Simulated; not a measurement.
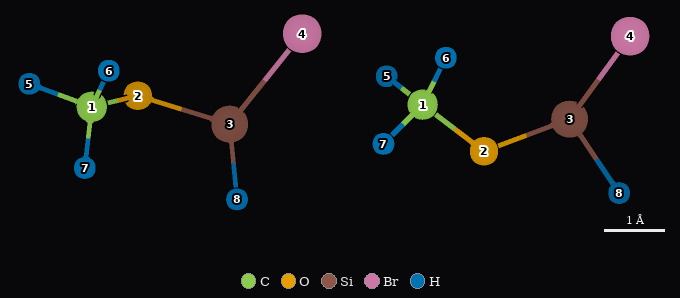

Two geometries of CH$_{4}$BrOSi (multiplicity 2) (coarse preliminary run), drawn at one scale. One is the start of a relaxation, the other its converged end. The picture is a ball-and-stick view, seen at a tilt.

Theory: UKS PBE-D4/def2-SVP. (force threshold 0.03 eV/Å; at most 200 steps)

> Which one is relaxed?

The right one is the relaxed one. The start comes from a force field. After 24 accepted moves (29 points after the start) the energy has fallen by 0.337 eV. The largest force component goes from 2.5 to 0.026 eV/Å. The line search rejected the trial steps at points 6, 14, 23, 25, 28 of the run, counted from 0. The forces were under the threshold at step 22 (counted from 0), but the run went on from there. The largest moves after the best rigid fit, 1.17 Å, are those of O2 and H8. By element the largest moves are O 1.17 Å, H 1.17 Å, Br 0.31 Å, C 0.21 Å, Si 0.10 Å. Some distances before and after: C1–O2 1.366 → 1.418 Å, O2–Si3 1.632 → 1.676 Å, C1–H5 1.154 → 1.114 Å, Si3–Br4 2.295 → 2.268 Å. Among the angles between lasting bonds that change: C1–O2–Si3 117.1° → 127.0°, O2–Si3–H8 111.2° → 103.9°, O2–C1–H7 115.1° → 108.1°. Among other motions, groups turn about O2–Si3 by about 130°, C1–O2 by about 105°.

Timing: a run of the calculation behind this (8 atoms in its input) took 52 s on 4 threads of Arm Neoverse V1. Command: `dft run in.yaml --threads 4 --pin off --events-out ev --progress --plain --max-ram 10444MiB`. The host was shared, so the time is rough. The program was a development build.
